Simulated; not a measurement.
```sh
dft run in.yaml --threads 8 --pin off --events-out ev --progress --plain --max-ram 19148MiB
```

```yaml
crystal:
  periodic: [false, false, false]
  atoms:
    - {symbol: Al, position_ang: [0.127159, -0.102823, 0.254740]}
    - {symbol: F, position_ang: [0.704883, 1.766407, 0.742546]}
    - {symbol: C, position_ang: [-0.005563, -0.052355, -1.680045]}
    - {symbol: N, position_ang: [-1.154719, -0.655994, 1.344921]}
    - {symbol: H, position_ang: [1.528356, 1.240037, 1.060747]}
    - {symbol: Cl, position_ang: [2.057348, -0.426379, 1.108960]}
    - {symbol: H, position_ang: [-0.910688, 0.481867, -2.012811]}
    - {symbol: H, position_ang: [0.861028, 0.455030, -2.132761]}
    - {symbol: H, position_ang: [-0.051928, -1.068435, -2.104094]}
    - {symbol: H, position_ang: [-1.020574, -0.909940, 2.316376]}
    - {symbol: H, position_ang: [-2.135202, -0.727415, 1.101221]}
basis:
  gaussian: {orbitals: def2-SVP}
hamiltonian: {xc: pbe0, dispersion: d4}
phonons: {}
scf: {lower_state_search: off}
```

Geometry: start.

Describe the molecule in this file.

It has 11 atoms: 1 carbon, 6 hydrogen, 1 aluminium, 1 chlorine, 1 fluorine and 1 nitrogen (CH6AlClFN). Coordination, clear cases only: 1 F bent; 1 C tetrahedral; 1 N trigonal planar.

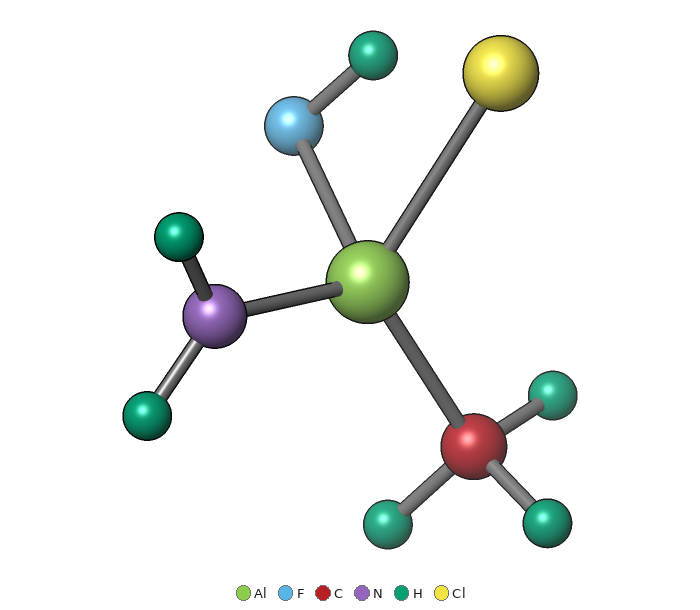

Timing: the PBE0-D4/def2-SVP run behind this (11 atoms in its input) took 34 s on 8 threads of Intel Xeon 6975P-C. The host was shared, and the program was a development build.
